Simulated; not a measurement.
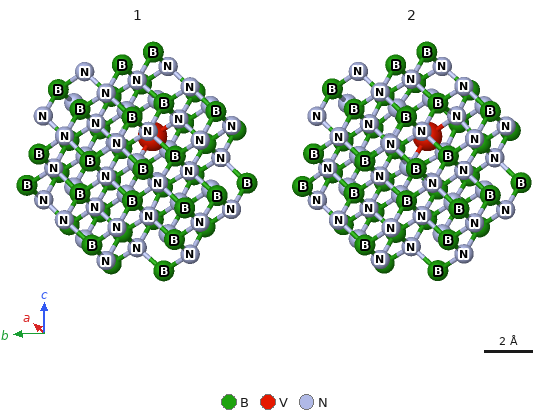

Two geometries of a defect cell of composition B31VN32 (cell charge +1), drawn at one scale. One is the start of a relaxation, the other its converged end. The picture is a ball-and-stick view of the atoms within 5.0 Å of the atom that moves most (axes of the cell of the calculation (origin shifted)), seen from a free direction.

All numbers below come from DFT, PBEsol, PAW, plane waves. (plane-wave cutoff 420 eV; k-point mesh 1 × 1 × 1; mesh shifted by (0.25, 0.25, 0.25); collinear spin; atoms relaxed in a fixed cell; force threshold 0.03 eV/Å; at most 80 steps)

Which of the two is the end point?

Answer. Structure 2 is the relaxed one. Over 5 geometry steps the energy falls by 6.688 eV per cell of the calculation. The largest force component goes from 9.3 to 0.023 eV/Å. The largest moves, 0.23 Å, are those of N atoms. By element the largest moves are N 0.23 Å, B 0.10 Å, V 0.05 Å. The cell stays as it was. Among the contacts that change: N–V 1.538 → 1.773 Å, N–V 1.579 → 1.794 Å, N–V 1.592 → 1.773 Å, B–N 1.482 → 1.560 Å. Among the angles between lasting bonds that change: N–B–N 114.1° → 102.2°, N–B–N 110.8° → 102.3°, B–N–B 106.3° → 114.8°.

Limits of the set-up: the periodic images lie only 7.2 Å apart, so the values are limited by the cell's size; the cell is charged, on a uniform background, and energies carry no finite-size correction.

The PBEsol relaxation behind this (64 atoms in its input) took 47 s of wall time on 7 threads of Arm Neoverse V2. Command: `dft run in.yaml --threads 7 --pin off --max-ram 13300MiB --runs-dir r --events-out ev --progress --plain`. The host was shared, and the program was a development build.
